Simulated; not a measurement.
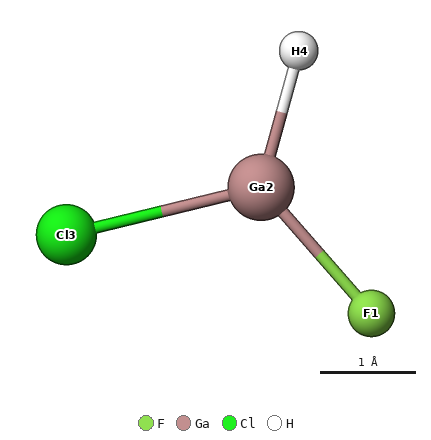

*The input geometry (ball-and-stick view, seen on its broad side; atoms are numbered from 1 in the order of the input). Sticks mark near contacts.*

Bond lengths as drawn: Cl–Ga 2.12 Å, F–Ga 1.76 Å and Ga–H 1.49 Å.

## GaHClF: molecular dynamics (part 1 of 2)

- system: GaHClF
- method: UKS PBE0-D4/def2-SVP

It belongs to a series of runs on one base structure; here: dynamics from the last frame of an earlier run. Figures and captions count atoms from 1; the log counts them from 0 in places.

## The input
```yaml
crystal:
  periodic: [false, false, false]
  atoms:
    - { symbol: F, position_ang: [-1.390995, 0.043603, 1.21488] }
    - { symbol: Ga, position_ang: [-0.328745, -0.010746, -0.19349] }
    - { symbol: Cl, position_ang: [1.34312, -1.310705, -0.109264] }
    - { symbol: H, position_ang: [-0.479555, 0.890923, -1.371798] }
magnetization:
  spin_polarized: true
basis:
  gaussian: { orbitals: def2-SVP }
hamiltonian:
  xc: pbe0
  dispersion: d4
md:
  timestep: 0.25
  n_steps: 166
  ensemble: nvt_langevin
  temperature: 2000.0
  initial_velocities: maxwell_boltzmann
  seed: 104604
  friction: 0.005
  masses: [{ species: H, mass: 10.0 }]
```

Launch command:
```bash
dft run input.yaml --threads 2 --pin off --max-ram 3072MiB --backend cpu --events-out ev --progress --plain --runs-dir out
```

## The program's output
```
Engine: dft, aarch64-unknown-linux-gnu
Functional definition: PBE0
  parameter a = 0.25
  parameter kappa = 0.804
  parameter beta = 0.06672455060314922
  exchange = (1 - a)*pbe_x(kappa = kappa, mu = beta*pi^2/3) + a*exact_x
  correlation = pbe_c(beta = beta)
701 factors; integrals over basis functions are off by at most 2.3e-4 eV
mean field evaluation 1: about -67607.2755 eV, gradient 2.8e1 eV
mean field evaluation 2: about -67599.9539 eV, gradient 5.6e1 eV
mean field evaluation 4: about -67609.7954 eV, gradient 2.1e0 eV
mean field evaluation 8: about -67609.8145 eV, gradient 7.1e-2 eV
mean field evaluation 16: about -67609.8145 eV, gradient 1.7e-5 eV
mean field -67609.81454834 eV, -2484.6148570734 hartree, gradient 1.7e-5 eV, S^2 0.000000; 0 other end points of the search recorded, 0 dependent functions left out
the calculation of the forces begins
reference -67609.81457443 eV, -2484.6148580320 hartree; 29, 29 occupied and 40, 40 virtual orbitals, 701 factors
md step     0: t =     0.00 fs  T =  1500.0 K  F+E_penalty+E_count = -67609.87427390 eV  E_kin = 0.775560 eV  (28 SCF iters)
these checks for a lower state are left out or cut short: starts, cluster_reference, orbital_swaps, neighbouring_geometries, increment
701 factors; integrals over basis functions are off by at most 2.3e-4 eV
mean field -67609.82126398 eV, -2484.6151038684 hartree, gradient 2.0e-5 eV, S^2 0.000000; 0 other end points of the search recorded, 0 dependent functions left out
the calculation of the forces begins
reference -67609.82129005 eV, -2484.6151048266 hartree; 29, 29 occupied and 40, 40 virtual orbitals, 701 factors
md step     1: t =     0.25 fs  T =  1480.5 K  F+E_penalty+E_count = -67609.88096153 eV  E_kin = 0.765500 eV  (24 SCF iters)
[... from here on the SCF iterations and repeated set-up lines of each step are left out, up to the last step ...]
md step     2: t =     0.50 fs  T =  1520.1 K  F+E_penalty+E_count = -67609.88584643 eV  E_kin = 0.785948 eV  (24 SCF iters)
md step     3: t =     0.75 fs  T =  1599.7 K  F+E_penalty+E_count = -67609.88904138 eV  E_kin = 0.827097 eV  (24 SCF iters)
md step     4: t =     1.00 fs  T =  1667.8 K  F+E_penalty+E_count = -67609.89059996 eV  E_kin = 0.862322 eV  (24 SCF iters)
md step     5: t =     1.25 fs  T =  1747.4 K  F+E_penalty+E_count = -67609.89042569 eV  E_kin = 0.903500 eV  (24 SCF iters)
md step     6: t =     1.50 fs  T =  1710.0 K  F+E_penalty+E_count = -67609.88850288 eV  E_kin = 0.884161 eV  (25 SCF iters)
md step     7: t =     1.75 fs  T =  1706.5 K  F+E_penalty+E_count = -67609.88499623 eV  E_kin = 0.882313 eV  (25 SCF iters)
md step     8: t =     2.00 fs  T =  1712.8 K  F+E_penalty+E_count = -67609.87997455 eV  E_kin = 0.885598 eV  (25 SCF iters)
md step     9: t =     2.25 fs  T =  1660.4 K  F+E_penalty+E_count = -67609.87355697 eV  E_kin = 0.858507 eV  (25 SCF iters)
md step    10: t =     2.50 fs  T =  1700.9 K  F+E_penalty+E_count = -67609.86575035 eV  E_kin = 0.879423 eV  (25 SCF iters)
md step    11: t =     2.75 fs  T =  1680.1 K  F+E_penalty+E_count = -67609.85663366 eV  E_kin = 0.868667 eV  (25 SCF iters)
md step    12: t =     3.00 fs  T =  1675.5 K  F+E_penalty+E_count = -67609.84635162 eV  E_kin = 0.866291 eV  (25 SCF iters)
md step    13: t =     3.25 fs  T =  1611.5 K  F+E_penalty+E_count = -67609.83490811 eV  E_kin = 0.833212 eV  (25 SCF iters)
md step    14: t =     3.50 fs  T =  1611.0 K  F+E_penalty+E_count = -67609.82231145 eV  E_kin = 0.832939 eV  (25 SCF iters)
md step    15: t =     3.75 fs  T =  1662.3 K  F+E_penalty+E_count = -67609.80846597 eV  E_kin = 0.859480 eV  (25 SCF iters)
md step    16: t =     4.00 fs  T =  1666.9 K  F+E_penalty+E_count = -67609.79342676 eV  E_kin = 0.861859 eV  (24 SCF iters)
md step    17: t =     4.25 fs  T =  1669.0 K  F+E_penalty+E_count = -67609.77727998 eV  E_kin = 0.862962 eV  (25 SCF iters)
md step    18: t =     4.50 fs  T =  1619.0 K  F+E_penalty+E_count = -67609.76019388 eV  E_kin = 0.837068 eV  (25 SCF iters)
md step    19: t =     4.75 fs  T =  1570.9 K  F+E_penalty+E_count = -67609.74239137 eV  E_kin = 0.812210 eV  (25 SCF iters)
md step    20: t =     5.00 fs  T =  1525.8 K  F+E_penalty+E_count = -67609.72398153 eV  E_kin = 0.788900 eV  (25 SCF iters)
md step    21: t =     5.25 fs  T =  1507.7 K  F+E_penalty+E_count = -67609.70496174 eV  E_kin = 0.779527 eV  (25 SCF iters)
md step    22: t =     5.50 fs  T =  1495.4 K  F+E_penalty+E_count = -67609.68521693 eV  E_kin = 0.773202 eV  (29 SCF iters)
md step    23: t =     5.75 fs  T =  1382.3 K  F+E_penalty+E_count = -67609.66528919 eV  E_kin = 0.714730 eV  (25 SCF iters)
md step    24: t =     6.00 fs  T =  1313.6 K  F+E_penalty+E_count = -67609.64570522 eV  E_kin = 0.679168 eV  (25 SCF iters)
md step    25: t =     6.25 fs  T =  1218.5 K  F+E_penalty+E_count = -67609.62646914 eV  E_kin = 0.630007 eV  (25 SCF iters)
md step    26: t =     6.50 fs  T =  1176.4 K  F+E_penalty+E_count = -67609.60712383 eV  E_kin = 0.608230 eV  (25 SCF iters)
md step    27: t =     6.75 fs  T =  1129.6 K  F+E_penalty+E_count = -67609.58744895 eV  E_kin = 0.584039 eV  (25 SCF iters)
md step    28: t =     7.00 fs  T =  1029.3 K  F+E_penalty+E_count = -67609.56805075 eV  E_kin = 0.532174 eV  (25 SCF iters)
md step    29: t =     7.25 fs  T =   950.8 K  F+E_penalty+E_count = -67609.54909893 eV  E_kin = 0.491604 eV  (25 SCF iters)
md step    30: t =     7.50 fs  T =   911.0 K  F+E_penalty+E_count = -67609.53013528 eV  E_kin = 0.471010 eV  (25 SCF iters)
md step    31: t =     7.75 fs  T =   903.2 K  F+E_penalty+E_count = -67609.51095998 eV  E_kin = 0.467011 eV  (25 SCF iters)
md step    32: t =     8.00 fs  T =   813.7 K  F+E_penalty+E_count = -67609.49193930 eV  E_kin = 0.420723 eV  (25 SCF iters)
md step    33: t =     8.25 fs  T =   804.6 K  F+E_penalty+E_count = -67609.47307301 eV  E_kin = 0.416023 eV  (25 SCF iters)
md step    34: t =     8.50 fs  T =   818.3 K  F+E_penalty+E_count = -67609.45407476 eV  E_kin = 0.423091 eV  (25 SCF iters)
md step    35: t =     8.75 fs  T =   680.1 K  F+E_penalty+E_count = -67609.43592650 eV  E_kin = 0.351651 eV  (22 SCF iters)
md step    36: t =     9.00 fs  T =   615.1 K  F+E_penalty+E_count = -67609.41925353 eV  E_kin = 0.318011 eV  (23 SCF iters)
md step    37: t =     9.25 fs  T =   598.6 K  F+E_penalty+E_count = -67609.40336343 eV  E_kin = 0.309510 eV  (22 SCF iters)
md step    38: t =     9.50 fs  T =   600.4 K  F+E_penalty+E_count = -67609.38776302 eV  E_kin = 0.310433 eV  (23 SCF iters)
md step    39: t =     9.75 fs  T =   577.9 K  F+E_penalty+E_count = -67609.37231960 eV  E_kin = 0.298804 eV  (23 SCF iters)
md step    40: t =    10.00 fs  T =   557.6 K  F+E_penalty+E_count = -67609.35710187 eV  E_kin = 0.288324 eV  (23 SCF iters)
md step    41: t =    10.25 fs  T =   529.5 K  F+E_penalty+E_count = -67609.34224387 eV  E_kin = 0.273796 eV  (22 SCF iters)
md step    42: t =    10.50 fs  T =   509.3 K  F+E_penalty+E_count = -67609.32796679 eV  E_kin = 0.263317 eV  (22 SCF iters)
md step    43: t =    10.75 fs  T =   500.8 K  F+E_penalty+E_count = -67609.31404480 eV  E_kin = 0.258950 eV  (23 SCF iters)
md step    44: t =    11.00 fs  T =   485.2 K  F+E_penalty+E_count = -67609.30043456 eV  E_kin = 0.250876 eV  (23 SCF iters)
md step    45: t =    11.25 fs  T =   446.7 K  F+E_penalty+E_count = -67609.28738288 eV  E_kin = 0.230968 eV  (23 SCF iters)
md step    46: t =    11.50 fs  T =   444.5 K  F+E_penalty+E_count = -67609.27477395 eV  E_kin = 0.229840 eV  (23 SCF iters)
md step    47: t =    11.75 fs  T =   445.2 K  F+E_penalty+E_count = -67609.26250267 eV  E_kin = 0.230165 eV  (30 SCF iters)
md step    48: t =    12.00 fs  T =   399.9 K  F+E_penalty+E_count = -67609.25096325 eV  E_kin = 0.206779 eV  (23 SCF iters)
md step    49: t =    12.25 fs  T =   342.7 K  F+E_penalty+E_count = -67609.24064565 eV  E_kin = 0.177198 eV  (22 SCF iters)
md step    50: t =    12.50 fs  T =   322.6 K  F+E_penalty+E_count = -67609.23117677 eV  E_kin = 0.166801 eV  (23 SCF iters)
md step    51: t =    12.75 fs  T =   297.1 K  F+E_penalty+E_count = -67609.22258700 eV  E_kin = 0.153616 eV  (23 SCF iters)
md step    52: t =    13.00 fs  T =   300.6 K  F+E_penalty+E_count = -67609.21494982 eV  E_kin = 0.155439 eV  (23 SCF iters)
md step    53: t =    13.25 fs  T =   302.1 K  F+E_penalty+E_count = -67609.20757882 eV  E_kin = 0.156177 eV  (23 SCF iters)
md step    54: t =    13.50 fs  T =   306.2 K  F+E_penalty+E_count = -67609.20027920 eV  E_kin = 0.158307 eV  (23 SCF iters)
md step    55: t =    13.75 fs  T =   278.7 K  F+E_penalty+E_count = -67609.19328338 eV  E_kin = 0.144123 eV  (23 SCF iters)
md step    56: t =    14.00 fs  T =   263.4 K  F+E_penalty+E_count = -67609.18692777 eV  E_kin = 0.136197 eV  (23 SCF iters)
md step    57: t =    14.25 fs  T =   231.4 K  F+E_penalty+E_count = -67609.18160660 eV  E_kin = 0.119639 eV  (23 SCF iters)
md step    58: t =    14.50 fs  T =   230.4 K  F+E_penalty+E_count = -67609.17748284 eV  E_kin = 0.119110 eV  (23 SCF iters)
md step    59: t =    14.75 fs  T =   263.9 K  F+E_penalty+E_count = -67609.17425482 eV  E_kin = 0.136450 eV  (23 SCF iters)
md step    60: t =    15.00 fs  T =   276.2 K  F+E_penalty+E_count = -67609.17167683 eV  E_kin = 0.142809 eV  (23 SCF iters)
md step    61: t =    15.25 fs  T =   245.0 K  F+E_penalty+E_count = -67609.16975810 eV  E_kin = 0.126675 eV  (23 SCF iters)
md step    62: t =    15.50 fs  T =   239.4 K  F+E_penalty+E_count = -67609.16859197 eV  E_kin = 0.123782 eV  (23 SCF iters)
md step    63: t =    15.75 fs  T =   250.9 K  F+E_penalty+E_count = -67609.16832796 eV  E_kin = 0.129726 eV  (23 SCF iters)
md step    64: t =    16.00 fs  T =   248.7 K  F+E_penalty+E_count = -67609.16862759 eV  E_kin = 0.128585 eV  (23 SCF iters)
md step    65: t =    16.25 fs  T =   253.4 K  F+E_penalty+E_count = -67609.16963332 eV  E_kin = 0.131009 eV  (23 SCF iters)
md step    66: t =    16.50 fs  T =   257.6 K  F+E_penalty+E_count = -67609.17182495 eV  E_kin = 0.133187 eV  (23 SCF iters)
md step    67: t =    16.75 fs  T =   260.1 K  F+E_penalty+E_count = -67609.17490876 eV  E_kin = 0.134490 eV  (23 SCF iters)
md step    68: t =    17.00 fs  T =   252.3 K  F+E_penalty+E_count = -67609.17822615 eV  E_kin = 0.130428 eV  (23 SCF iters)
md step    69: t =    17.25 fs  T =   281.7 K  F+E_penalty+E_count = -67609.18155353 eV  E_kin = 0.145624 eV  (23 SCF iters)
md step    70: t =    17.50 fs  T =   332.4 K  F+E_penalty+E_count = -67609.18507123 eV  E_kin = 0.171872 eV  (23 SCF iters)
md step    71: t =    17.75 fs  T =   357.8 K  F+E_penalty+E_count = -67609.18832931 eV  E_kin = 0.185015 eV  (23 SCF iters)
md step    72: t =    18.00 fs  T =   369.5 K  F+E_penalty+E_count = -67609.19123331 eV  E_kin = 0.191047 eV  (23 SCF iters)
md step    73: t =    18.25 fs  T =   383.2 K  F+E_penalty+E_count = -67609.19420468 eV  E_kin = 0.198106 eV  (23 SCF iters)
md step    74: t =    18.50 fs  T =   360.1 K  F+E_penalty+E_count = -67609.19754255 eV  E_kin = 0.186183 eV  (29 SCF iters)
md step    75: t =    18.75 fs  T =   353.7 K  F+E_penalty+E_count = -67609.20110105 eV  E_kin = 0.182864 eV  (23 SCF iters)
md step    76: t =    19.00 fs  T =   342.4 K  F+E_penalty+E_count = -67609.20441564 eV  E_kin = 0.177056 eV  (22 SCF iters)
md step    77: t =    19.25 fs  T =   329.9 K  F+E_penalty+E_count = -67609.20732673 eV  E_kin = 0.170559 eV  (23 SCF iters)
md step    78: t =    19.50 fs  T =   283.5 K  F+E_penalty+E_count = -67609.21046812 eV  E_kin = 0.146593 eV  (22 SCF iters)
md step    79: t =    19.75 fs  T =   287.9 K  F+E_penalty+E_count = -67609.21429535 eV  E_kin = 0.148873 eV  (23 SCF iters)
md step    80: t =    20.00 fs  T =   289.3 K  F+E_penalty+E_count = -67609.21857146 eV  E_kin = 0.149589 eV  (23 SCF iters)
md step    81: t =    20.25 fs  T =   292.5 K  F+E_penalty+E_count = -67609.22296364 eV  E_kin = 0.151255 eV  (23 SCF iters)
md step    82: t =    20.50 fs  T =   296.6 K  F+E_penalty+E_count = -67609.22746471 eV  E_kin = 0.153370 eV  (23 SCF iters)
md step    83: t =    20.75 fs  T =   295.2 K  F+E_penalty+E_count = -67609.23237154 eV  E_kin = 0.152635 eV  (23 SCF iters)
md step    84: t =    21.00 fs  T =   302.9 K  F+E_penalty+E_count = -67609.23809377 eV  E_kin = 0.156593 eV  (23 SCF iters)
md step    85: t =    21.25 fs  T =   312.9 K  F+E_penalty+E_count = -67609.24477678 eV  E_kin = 0.161760 eV  (22 SCF iters)
md step    86: t =    21.50 fs  T =   372.1 K  F+E_penalty+E_count = -67609.25208420 eV  E_kin = 0.192376 eV  (22 SCF iters)
md step    87: t =    21.75 fs  T =   361.6 K  F+E_penalty+E_count = -67609.25950396 eV  E_kin = 0.186982 eV  (23 SCF iters)
md step    88: t =    22.00 fs  T =   400.3 K  F+E_penalty+E_count = -67609.26746969 eV  E_kin = 0.206980 eV  (23 SCF iters)
md step    89: t =    22.25 fs  T =   395.1 K  F+E_penalty+E_count = -67609.27611323 eV  E_kin = 0.204262 eV  (23 SCF iters)
md step    90: t =    22.50 fs  T =   384.7 K  F+E_penalty+E_count = -67609.28453357 eV  E_kin = 0.198916 eV  (22 SCF iters)
md step    91: t =    22.75 fs  T =   422.4 K  F+E_penalty+E_count = -67609.29288214 eV  E_kin = 0.218411 eV  (22 SCF iters)
md step    92: t =    23.00 fs  T =   498.4 K  F+E_penalty+E_count = -67609.30137658 eV  E_kin = 0.257718 eV  (23 SCF iters)
md step    93: t =    23.25 fs  T =   512.9 K  F+E_penalty+E_count = -67609.31026306 eV  E_kin = 0.265195 eV  (23 SCF iters)
md step    94: t =    23.50 fs  T =   501.1 K  F+E_penalty+E_count = -67609.31950792 eV  E_kin = 0.259093 eV  (23 SCF iters)
md step    95: t =    23.75 fs  T =   525.8 K  F+E_penalty+E_count = -67609.32877152 eV  E_kin = 0.271876 eV  (23 SCF iters)
md step    96: t =    24.00 fs  T =   597.4 K  F+E_penalty+E_count = -67609.33833871 eV  E_kin = 0.308855 eV  (23 SCF iters)
md step    97: t =    24.25 fs  T =   578.7 K  F+E_penalty+E_count = -67609.34842865 eV  E_kin = 0.299205 eV  (23 SCF iters)
md step    98: t =    24.50 fs  T =   646.3 K  F+E_penalty+E_count = -67609.35932559 eV  E_kin = 0.334171 eV  (24 SCF iters)
md step    99: t =    24.75 fs  T =   653.4 K  F+E_penalty+E_count = -67609.37093880 eV  E_kin = 0.337856 eV  (24 SCF iters)
md step   100: t =    25.00 fs  T =   613.9 K  F+E_penalty+E_count = -67609.38297207 eV  E_kin = 0.317389 eV  (30 SCF iters)
md step   101: t =    25.25 fs  T =   632.1 K  F+E_penalty+E_count = -67609.39568150 eV  E_kin = 0.326811 eV  (23 SCF iters)
md step   102: t =    25.50 fs  T =   607.0 K  F+E_penalty+E_count = -67609.40868743 eV  E_kin = 0.313831 eV  (22 SCF iters)
md step   103: t =    25.75 fs  T =   670.5 K  F+E_penalty+E_count = -67609.42192791 eV  E_kin = 0.346673 eV  (22 SCF iters)
md step   104: t =    26.00 fs  T =   674.0 K  F+E_penalty+E_count = -67609.43539578 eV  E_kin = 0.348498 eV  (22 SCF iters)
md step   105: t =    26.25 fs  T =   716.1 K  F+E_penalty+E_count = -67609.44865119 eV  E_kin = 0.370259 eV  (23 SCF iters)
md step   106: t =    26.50 fs  T =   788.9 K  F+E_penalty+E_count = -67609.46203751 eV  E_kin = 0.407868 eV  (23 SCF iters)
md step   107: t =    26.75 fs  T =   862.2 K  F+E_penalty+E_count = -67609.47572829 eV  E_kin = 0.445776 eV  (22 SCF iters)
md step   108: t =    27.00 fs  T =   881.5 K  F+E_penalty+E_count = -67609.48963033 eV  E_kin = 0.455780 eV  (25 SCF iters)
md step   109: t =    27.25 fs  T =   882.1 K  F+E_penalty+E_count = -67609.50381918 eV  E_kin = 0.456083 eV  (25 SCF iters)
md step   110: t =    27.50 fs  T =   989.7 K  F+E_penalty+E_count = -67609.51873652 eV  E_kin = 0.511704 eV  (25 SCF iters)
md step   111: t =    27.75 fs  T =  1041.4 K  F+E_penalty+E_count = -67609.53436670 eV  E_kin = 0.538434 eV  (25 SCF iters)
md step   112: t =    28.00 fs  T =  1064.0 K  F+E_penalty+E_count = -67609.55031214 eV  E_kin = 0.550153 eV  (25 SCF iters)
md step   113: t =    28.25 fs  T =  1118.6 K  F+E_penalty+E_count = -67609.56660981 eV  E_kin = 0.578340 eV  (25 SCF iters)
md step   114: t =    28.50 fs  T =  1227.1 K  F+E_penalty+E_count = -67609.58334386 eV  E_kin = 0.634444 eV  (25 SCF iters)
md step   115: t =    28.75 fs  T =  1244.1 K  F+E_penalty+E_count = -67609.60001163 eV  E_kin = 0.643252 eV  (25 SCF iters)
md step   116: t =    29.00 fs  T =  1257.3 K  F+E_penalty+E_count = -67609.61613896 eV  E_kin = 0.650067 eV  (25 SCF iters)
md step   117: t =    29.25 fs  T =  1231.0 K  F+E_penalty+E_count = -67609.63160103 eV  E_kin = 0.636474 eV  (25 SCF iters)
md step   118: t =    29.50 fs  T =  1228.4 K  F+E_penalty+E_count = -67609.64638109 eV  E_kin = 0.635136 eV  (25 SCF iters)
md step   119: t =    29.75 fs  T =  1245.3 K  F+E_penalty+E_count = -67609.66070024 eV  E_kin = 0.643878 eV  (25 SCF iters)
md step   120: t =    30.00 fs  T =  1290.6 K  F+E_penalty+E_count = -67609.67461477 eV  E_kin = 0.667286 eV  (25 SCF iters)
md step   121: t =    30.25 fs  T =  1309.0 K  F+E_penalty+E_count = -67609.68796448 eV  E_kin = 0.676829 eV  (25 SCF iters)
md step   122: t =    30.50 fs  T =  1295.4 K  F+E_penalty+E_count = -67609.70072896 eV  E_kin = 0.669781 eV  (25 SCF iters)
md step   123: t =    30.75 fs  T =  1350.2 K  F+E_penalty+E_count = -67609.71306343 eV  E_kin = 0.698086 eV  (25 SCF iters)
md step   124: t =    31.00 fs  T =  1424.3 K  F+E_penalty+E_count = -67609.72504227 eV  E_kin = 0.736403 eV  (25 SCF iters)
md step   125: t =    31.25 fs  T =  1526.6 K  F+E_penalty+E_count = -67609.73698101 eV  E_kin = 0.789339 eV  (29 SCF iters)
md step   126: t =    31.50 fs  T =  1555.8 K  F+E_penalty+E_count = -67609.74884166 eV  E_kin = 0.804389 eV  (24 SCF iters)
md step   127: t =    31.75 fs  T =  1675.5 K  F+E_penalty+E_count = -67609.76029811 eV  E_kin = 0.866277 eV  (25 SCF iters)
md step   128: t =    32.00 fs  T =  1694.3 K  F+E_penalty+E_count = -67609.77110890 eV  E_kin = 0.875999 eV  (25 SCF iters)
md step   129: t =    32.25 fs  T =  1712.1 K  F+E_penalty+E_count = -67609.78104473 eV  E_kin = 0.885221 eV  (24 SCF iters)
md step   130: t =    32.50 fs  T =  1715.5 K  F+E_penalty+E_count = -67609.79011695 eV  E_kin = 0.887004 eV  (25 SCF iters)
md step   131: t =    32.75 fs  T =  1737.8 K  F+E_penalty+E_count = -67609.79855267 eV  E_kin = 0.898508 eV  (25 SCF iters)
md step   132: t =    33.00 fs  T =  1680.8 K  F+E_penalty+E_count = -67609.80634575 eV  E_kin = 0.869064 eV  (25 SCF iters)
```

Run time: the PBE0-D4/def2-SVP dynamics run behind this (4 atoms in its input) needed 7.8 min on 2 threads of Arm Neoverse N1, with a peak memory of 0.18 GiB. The host was shared, and the program was a development build.
